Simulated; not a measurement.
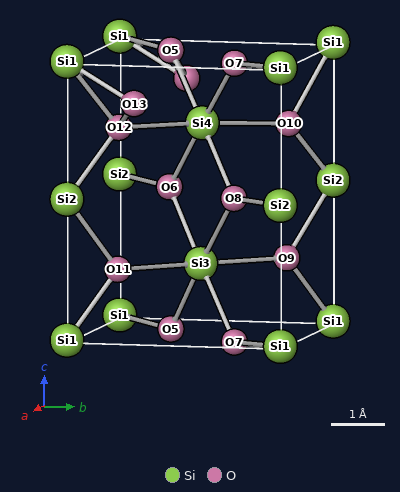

*The input geometry (ball-and-stick view of the cell of the calculation, seen slightly off an axis; atoms are numbered from 1 in the order of the input).*

**Si$_{4}$O$_{9}$: single-point calculation**

System: Si$_{4}$O$_{9}$ (defect cell, 13 atoms in the cell).
Method: DFT, PBEsol, plane waves, PAW, no spin polarisation.

Figures and captions count atoms from 1; the log counts them from 0 in places.

The input
```yaml
crystal:
  lattice:
    - [4.194347, 0.000000, 0.000000]
    - [0.000000, 4.194347, 0.000000]
    - [0.000000, 0.000000, 5.357095]
  atoms:
    - { symbol: Si, position: [0.992920, 0.993989, 0.009050] }
    - { symbol: Si, position: [0.006719, 0.997021, 0.515976] }
    - { symbol: Si, position: [0.488906, 0.496159, 0.250067] }
    - { symbol: Si, position: [0.492853, 0.504546, 0.755006] }
    - { symbol: O, position: [0.304662, 0.311009, 0.994205] }
    - { symbol: O, position: [0.308665, 0.305416, 0.504380] }
    - { symbol: O, position: [0.694734, 0.704886, 0.991486] }
    - { symbol: O, position: [0.690684, 0.701549, 0.506237] }
    - { symbol: O, position: [0.190923, 0.825784, 0.250523] }
    - { symbol: O, position: [0.187247, 0.833816, 0.732268] }
    - { symbol: O, position: [0.818942, 0.188977, 0.251894] }
    - { symbol: O, position: [0.810104, 0.191063, 0.760238] }
    - { symbol: O, position: [0.007808, 0.311741, 0.866392] }
kpoints:
  mp_grid: { grid: [3, 3, 3] }
hamiltonian:
  xc: pbesol
scf:
  occupations: { method: fermi_dirac, width: 0.01 }
  max_iter: 80
output:
  forces: true
  eigenvalues: true
  stress: true
  write_density: true
  write_potential: true
  elf: true
  volumetric_format: npy
```

Command:
```bash
dft run in.yaml --threads 8 --pin off --max-ram 13300MiB --runs-dir r --events-out ev --progress --plain
```

Log
```
Pseudopotentials: kind: paw
Functional definition: PBEsol
  exchange = pbesol_x
  correlation = pbesol_c
Crystal: 13 atoms, lattice volume = 94.245 Å³
Basis set: ecut = 420 eV, 1805 PW (Γ), exchange–correlation on 60×60×72 points (8 copies of the dense FFT grid, shifted against one another)
Bands: 48, of which v1, the nominal top of the filled ones, is band 35 counted from 1 (34 counted from 0)
Symmetry: 1 space group operations
Space group: P1 (ITA 1), of the structure as read, at distance tolerance 4.6e-5 Å
k-points: 14 of 27 (time reversal used)
Non-local potential: Si, projectors of the file, l = 0: 2, l = 1: 2, l = 2: 2
Non-local potential: O, projectors of the file, l = 0: 2, l = 1: 2, l = 2: 1
PAW form: soft (Blöchl's): semilocal exchange-correlation on the pseudo side does not see the compensation charge
PAW frozen core: Si, regenerated for the run's functional, and the local potential with it (the file was generated under x = pbe(κ = 0.804, μ = 0.2195149727645171), c = pbe(β = 0.06672455060314922))
PAW frozen core: O, regenerated for the run's functional, and the local potential with it (the file was generated under x = pbe(κ = 0.804, μ = 0.2195149727645171), c = pbe(β = 0.06672455060314922))
PAW one-centre angular grid: Si, 110 points (default); XC on 64 Gauss nodes
PAW one-centre angular grid: O, 110 points (default); XC on 64 Gauss nodes
Initial density: superposition of atomic densities (neutral atoms: chi_scale 0, normalization atom), corrected by the library's trained network
Initial wavefunctions: pseudopotential atomic-orbital guess
Functional: x = pbesol(κ = 0.804, μ = 0.12345679012345678), c = pbesol(β = 0.046)
SCF iter   1: F=—  HF=-7527.226642 eV  |F-HF|=—  |Δ(HF+E_count)|=         —  Δρ=3.11e-2  dr2=7.18e-1  ethr=1.77e-3  ⟨swp⟩=8.9  Hψ=3618  notcnv=0  defer=22
preconditioner: auto → Resta (q_TF=auto, 2.596 Å⁻¹)  ε∞=3.8  [insulator: Δε(μ)=3.911 eV  Ē_g=18.970 eV  σ=0.010 eV  W_gap=1.00  n_scr=28 (ndim 8)  ℏωp=32.0 eV  f_vac=0.000  D(μ)=0.00/eV (n_scr^D=0)  ε∞_Penn≈3.8]
SCF iter   2: F=—  HF=-7527.027988 eV  |F-HF|=—  |Δ(HF+E_count)|=   1.99e-1  Δρ=1.26e-2  dr2=6.61e-2  ethr=1.03e-3  ⟨swp⟩=3.6  Hψ=1342  notcnv=0  defer=107
SCF iter   3: F=—  HF=-7527.008946 eV  |F-HF|=—  |Δ(HF+E_count)|=   1.90e-2  Δρ=5.35e-3  dr2=1.85e-2  ethr=9.44e-5  ⟨swp⟩=2.6  Hψ=1062  notcnv=0  defer=107
SCF iter   4: F=—  HF=-7527.002436 eV  |F-HF|=—  |Δ(HF+E_count)|=   6.51e-3  Δρ=1.21e-3  dr2=1.01e-3  ethr=2.65e-5  ⟨swp⟩=3.4  Hψ=1154  notcnv=0  defer=107
SCF iter   5: F=—  HF=-7527.002195 eV  |F-HF|=—  |Δ(HF+E_count)|=   2.42e-4  Δρ=4.23e-4  dr2=1.13e-4  ethr=1.44e-6  ⟨swp⟩=2.3  Hψ=1244  notcnv=0  defer=106
SCF iter   6: F=—  HF=-7527.002176 eV  |F-HF|=—  |Δ(HF+E_count)|=   1.90e-5  Δρ=1.06e-4  dr2=8.16e-6  ethr=1.61e-7  ⟨swp⟩=2.0  Hψ=962  notcnv=0  defer=106
SCF iter   7: F=—  HF=-7527.002134 eV  |F-HF|=—  |Δ(HF+E_count)|=   4.20e-5  Δρ=4.41e-5  dr2=1.23e-6  ethr=1.17e-8  ⟨swp⟩=2.0  Hψ=988  notcnv=0  defer=106
SCF iter   8: F=-7527.002134 eV  HF=-7527.002134 eV  |F-HF|=5.14e-9  |Δ(HF+E_count)|=   2.91e-8  Δρ=9.52e-6  dr2=6.78e-8  ethr=1.43e-10  ⟨swp⟩=19.1  Hψ=6170  notcnv=0
SCF 1 converged in 8 iterations: F = -7527.002134 eV  dr2 = 6.78e-8
  greatest PAW one-centre occupation: 0.919 electrons in one spin orbital (limit 2), on the O atom at site 12 (counted from 0), in its partial waves of l = 0
```

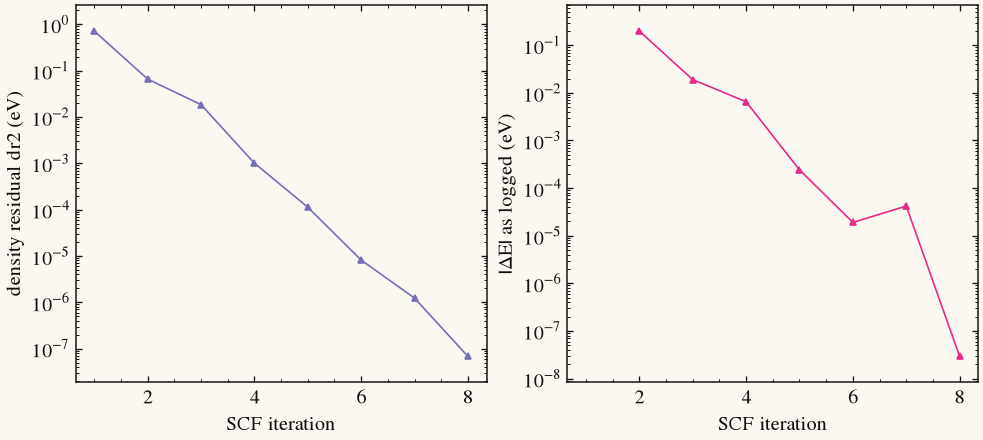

*Convergence of the self-consistent field: density residual dr2 and size of the energy change against the SCF iteration.*

The residual falls at every step.

```
SCF converged after 8 iterations
Free energy (F): -7527.002134 eV
Harris-Foulkes:  -7527.002134 eV  (|F-HF|=5.14e-9)
Internal energy: -7527.002134 eV  (E = F + TS)
E sigma→0 (E₀):  -7527.002134 eV
Fermi energy:    15.282737 eV
--- Per-component energies (eV) ---
  E_band       = 167.560698
  E_kinetic    = 1847.531167
  E_local      = -2990.408586  (includes V_loc(G=0)·N_el)
  E_nonlocal   = 537.598089
  E_hartree    = 1090.307226
  E_xc         = -897.657233
  E_vxc        = -1060.547043  (∫ρ·V_xc dr)
  E_paw        = -3380.241514  (= ΣΔE_a)
  E_vpaw       = -347.250091  (= ΣTr[D̂ρ^β])
  E_aug_tail   = 0.023134  (compensation charges beyond the density's cutoff)
  E_ewald      = -3734.598249
  E_core_change = 0.443834  (= ΣΔE_core)
  E_smearing   = -0.000000  (= −TS)
  E_closure    = -0.000000  (closes the sum)
  Σ components = -7527.002134   (vs F -7527.002134, Δ=0.00e0)
--- Forces (eV/Å), atoms counted from 1 ---
  atom   1  Si     0.93007683    -5.04181599     4.59725551
  atom   2  Si    -2.19197250     1.09226450    -7.31955810
  atom   3  Si     1.26897768     0.04112211    -0.10716374
  atom   4  Si    -1.11474818     1.02648334    -1.12184331
  atom   5  O     23.00625198     3.11662827    13.69644551
  atom   6  O     -0.10017043     0.67317358    -0.14917571
  atom   7  O     -1.05168909     0.48519205     0.73497488
  atom   8  O     -0.12607611    -0.69916206    -0.06660941
  atom   9  O      1.62723576    -2.50695056     0.29277953
  atom  10  O      3.17715905    -3.64538580     4.98582487
  atom  11  O     -1.50460218     1.01210059     2.07338144
  atom  12  O    -25.64635754    -8.07973473   -18.49953684
  atom  13  O      1.72597226    12.52601786     0.88338058
  max |Σ_I F_I| component: 1.55e-4 eV/Å
--- Stress (GPa, compression-positive) ---
      109.658635      11.451971      56.001364
       11.451963      38.243841       2.357735
       56.001360       2.357742      59.587885
  P = ⅓ Tr σ = 69.1635 GPa (691.635 kbar)
--- Band table (eV; the first three rows and the last of 14) ---
  k-point 0: bands = ["-18.7530", "-10.9009", "-9.6366", "-8.5926", "-8.1389", "-7.7143", "-6.9607", "-6.6038", "-3.7021", "-1.2213", "0.0365", "0.8154", "2.0770", "2.9631", "3.3108", "4.1817", "4.3516", "4.7800", "4.9495", "5.5571", "5.7605", "6.4263", "6.8953", "7.0356", "7.2969", "7.8007", "8.0163", "8.3663", "8.4350", "9.6802", "9.8929", "10.7296", "11.3251", "11.7019", "13.2967", "16.9531", "18.0181", "19.1885", "19.6372", "20.0728", "21.1556", "21.8079", "22.2420", "22.8701", "23.3544", "23.4241", "23.7871", "24.0983"]
  k-point 1: bands = ["-18.7487", "-10.7401", "-9.9897", "-8.7061", "-7.9035", "-7.5171", "-7.0751", "-6.6567", "-3.7336", "-1.2490", "0.3018", "0.9231", "2.1097", "2.9655", "4.0216", "4.4344", "4.5700", "4.8470", "4.9678", "5.3451", "5.8572", "6.0083", "6.3240", "6.5732", "6.6770", "6.9729", "7.3897", "8.6329", "9.1723", "9.6601", "9.9289", "10.3879", "11.3476", "12.1564", "13.5206", "17.8688", "18.8919", "19.4503", "20.2639", "20.9648", "21.5156", "21.7494", "22.0015", "22.4411", "23.0866", "23.6072", "23.9633", "24.1802"]
  k-point 2: bands = ["-18.7265", "-10.6079", "-9.7909", "-8.6885", "-8.4288", "-7.6363", "-7.0186", "-6.6471", "-3.8535", "-0.6382", "-0.2610", "1.1413", "2.0727", "2.3381", "2.9606", "3.5755", "4.2175", "4.7608", "5.3250", "5.9072", "6.2507", "6.8310", "7.0274", "7.4203", "7.7137", "7.9343", "8.4246", "8.5091", "8.6972", "8.9709", "9.6873", "10.1060", "11.2941", "11.8707", "13.4147", "18.0559", "18.6350", "19.1163", "19.8653", "19.9743", "20.6074", "21.0046", "21.4739", "22.0443", "22.9574", "23.2910", "23.6100", "24.1389"]
  k-point 13: bands = ["-18.6917", "-10.4753", "-9.5725", "-8.8666", "-8.4414", "-8.0822", "-7.3256", "-6.7248", "-3.2806", "-0.6453", "-0.0565", "0.6032", "2.1949", "2.6532", "3.3072", "4.0829", "4.4870", "5.1456", "5.4267", "5.6017", "5.9153", "6.2423", "6.4537", "7.0506", "7.3577", "8.0246", "8.4268", "8.6002", "8.9398", "9.3841", "9.6484", "10.1291", "11.2206", "11.6387", "13.5757", "18.7781", "19.0976", "19.3150", "19.6585", "21.0987", "21.3954", "21.8286", "22.1287", "22.4902", "22.9481", "23.5046", "23.7077", "23.8927"]
```

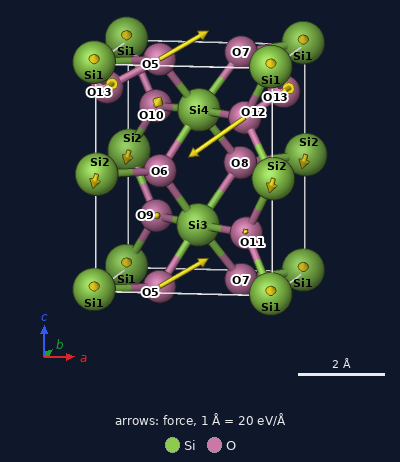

*Forces on the atoms as yellow arrows (ball-and-stick view of the cell of the calculation, seen slightly off an axis; atoms are numbered from 1 in the order of the input); the smallest are left out.*

The largest act on O12 (32.64 eV/Å); O5 (26.96 eV/Å); O13 (12.68 eV/Å). 

Results in brief

- outcome: converged
- electrons treated: 70
- free energy: −7527.0021 eV
- Fermi energy: 15.283 eV
- pressure: 69.16 GPa
- largest force (length of the vector): 32.638 eV/Å
- hardware: 8 threads of Intel Xeon, 14 GiB of memory available, shared host
- wall time: 0.9 s (CPU time 5.1 s)
- peak memory: 0.53 GiB

Notes

Settings noted for this run: iO_2+t40. The k-point mesh may be coarse for a cell of this size, so the results may not be converged.
